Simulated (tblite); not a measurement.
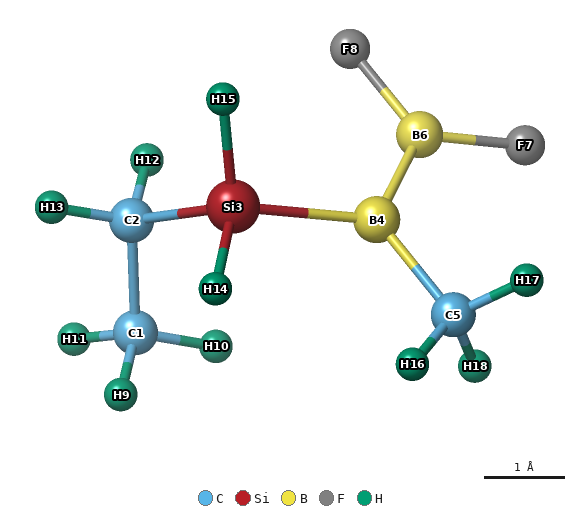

Starting structure of C3H10B2F2Si. A ball-and-stick model, seen at a tilt.

All numbers below come from tblite, GFN2-xTB geometry optimisation, gas phase.

```xyz
18

C     2.2363   -0.3355    0.4572
C     1.7087    0.8300   -0.3973
Si    0.1444    0.3557   -1.2824
B    -1.2775   -0.0207   -0.0130
C    -1.9317   -1.4779    0.0609
B    -1.7892    1.1541    1.0424
F    -2.8227    0.8727    2.0031
F    -1.1866    2.4768    1.0028
H     2.4374   -1.2209   -0.1804
H     1.4797   -0.6058    1.2414
H     3.1682   -0.0349    0.9591
H     1.5111    1.7001    0.2642
H     2.4763    1.1055   -1.1293
H     0.3882   -0.8247   -2.1250
H    -0.2894    1.4870   -2.1388
H    -1.4719   -2.1384   -0.6947
H    -3.0184   -1.3965   -0.1419
H    -1.7716   -1.9202    1.0602
```

**Where does the relaxation end?**

F8 moves most after the best rigid fit: 1.52 Å. By element the largest moves are F 1.52 Å, H 0.51 Å, C 0.26 Å, Si 0.19 Å, B 0.09 Å. Some distances before and after: B6–F8 1.454 → 1.333 Å, B6–F7 1.439 → 1.333 Å, C2–Si3 1.859 → 1.916 Å, C1–H10 1.123 → 1.089 Å. Among the angles between lasting bonds that change: B4–Si3–H15 108.1° → 116.9°, F7–B6–F8 119.6° → 110.9°, B4–C5–H16 110.1° → 115.2°. Among other motions, groups turn about B4–B6 by about 85°. Over 106 geometry steps the energy falls by 21.3 kcal/mol. The run took 0.92 s on 1 thread of Intel(R) Xeon(R) Platinum 8488C, with other jobs on the host.

Final geometry:

```xyz
18

C     2.1003   -0.3086    0.4473
C     1.6792    0.8110   -0.4989
Si    0.0007    0.4542   -1.3523
B    -1.2740   -0.0559    0.0690
C    -1.7123   -1.5638    0.1726
B    -1.7887    1.1249    1.1069
F    -2.8724    1.8775    0.9194
F    -1.1092    1.5270    2.1807
H     2.1738   -1.2554   -0.0841
H     1.3749   -0.4251    1.2510
H     3.0699   -0.0955    0.8949
H     1.6039    1.7419    0.0655
H     2.4580    0.9620   -1.2468
H     0.2396   -0.6174   -2.3428
H    -0.3318    1.6502   -2.1479
H    -1.0911   -2.2653   -0.3806
H    -2.7146   -1.6265   -0.2594
H    -1.8147   -1.9290    1.1939
```

The end point in the same view:

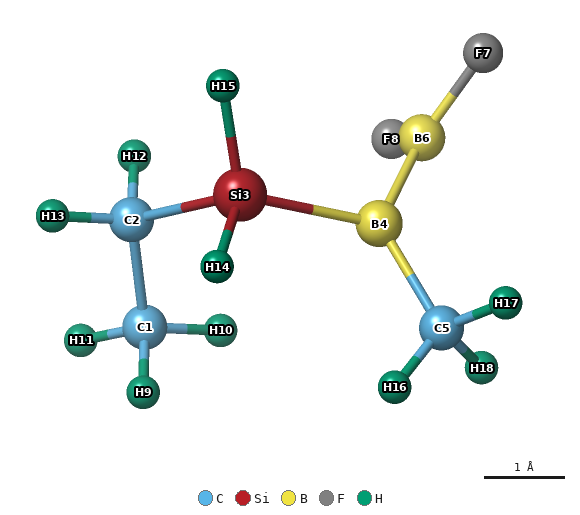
